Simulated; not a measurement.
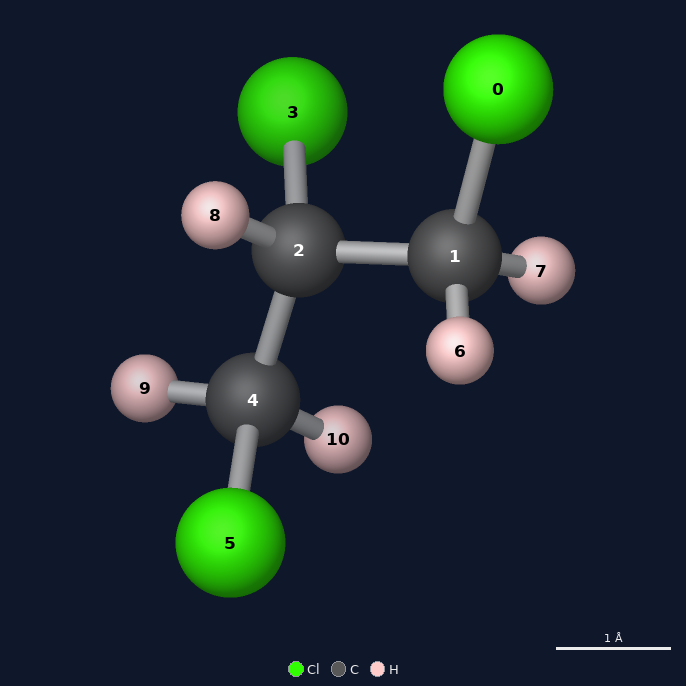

The structure as it stands in the input. Atoms are numbered from 0, in the order of the input.

The calculation was set up as follows.

```yaml
crystal:
  periodic: [false, false, false]
  atoms:
    - {symbol: Cl, position_ang: [-2.696927, -0.675319, -0.040896]}
    - {symbol: C, position_ang: [-1.154644, 0.086812, -0.464651]}
    - {symbol: C, position_ang: [-0.007963, -0.445789, 0.360191]}
    - {symbol: Cl, position_ang: [0.333561, -2.148421, -0.062082]}
    - {symbol: C, position_ang: [1.276961, 0.325041, 0.130061]}
    - {symbol: Cl, position_ang: [1.134059, 1.998824, 0.724584]}
    - {symbol: H, position_ang: [-1.260755, 1.155726, -0.282587]}
    - {symbol: H, position_ang: [-0.978521, -0.087084, -1.526070]}
    - {symbol: H, position_ang: [-0.267839, -0.437348, 1.418853]}
    - {symbol: H, position_ang: [2.095967, -0.141313, 0.672455]}
    - {symbol: H, position_ang: [1.526111, 0.368882, -0.929839]}
basis:
  gaussian: {orbitals: "6-31G*"}
hamiltonian: {xc: {name: BLYP}, dispersion: d4}
md: {timestep: 0.5 fs, n_steps: 30, ensemble: nvt_langevin, temperature: 700, initial_velocities: maxwell_boltzmann, friction: 0.01, seed: 807}
```

Command:

```sh
dft run in.yaml --threads 2 --pin off --events-out ev --progress --plain --max-ram 22528MiB --backend cpu
```

Result (its end):

```
mean field -40756.72043292 eV, -1497.7818500125 hartree, gradient 1.1e-5 eV, S^2 0.000000; 1 other end points of the search recorded, 0 dependent functions left out
the calculation of the forces begins
reference -40756.72075708 eV, -1497.7818619252 hartree; 37, 37 occupied and 75, 75 virtual orbitals, 1398 factors
md step    30: t =    15.00 fs  T =   442.8 K  F+E_penalty+E_count = -40757.41152881 eV  E_kin = 0.629557 eV  (49 SCF iters, 3 dispersion substeps)
Total energy: -40757.41185297 eV, -1497.8072592308 hartree
Atom 0 at    -2.721361    -0.758932    -0.023026 Å, force     0.252078     0.685665    -0.085446 eV/Å
Atom 1 at    -1.147079     0.177211    -0.457299 Å, force    -0.708636    -0.025640     0.043425 eV/Å
Atom 2 at    -0.011293    -0.428647     0.398013 Å, force    -0.072887     1.144616    -0.827066 eV/Å
Atom 3 at     0.249936    -2.165535    -0.106062 Å, force     0.270909    -0.213465    -0.064727 eV/Å
Atom 4 at     1.381049     0.290156     0.209422 Å, force    -2.319723     0.327978     1.166366 eV/Å
Atom 5 at     1.224440     2.125083     0.701260 Å, force     0.117180    -0.846421    -0.121476 eV/Å
Atom 6 at    -1.330732     1.294854    -0.383953 Å, force     0.250459    -1.157170     0.493865 eV/Å
Atom 7 at    -1.019014    -0.057246    -1.512923 Å, force     0.259899    -0.040568    -0.310754 eV/Å
Atom 8 at    -0.332673    -0.482157     1.433395 Å, force     0.119696     0.177919     0.446326 eV/Å
Atom 9 at     1.986580    -0.197742     0.979524 Å, force     0.943249     0.243049    -0.671557 eV/Å
Atom 10 at     1.594592     0.312974    -0.853986 Å, force     0.887775    -0.295964    -0.068956 eV/Å
Dipole moment:     0.308494     0.110757    -0.106171 e Å
```

Self-consistency was reached.

The calculation behind this (11 atoms in its input) took 71 s of wall time on 2 threads of AMD EPYC 7R13. The host was shared, so the time is rough. The program was a development build.
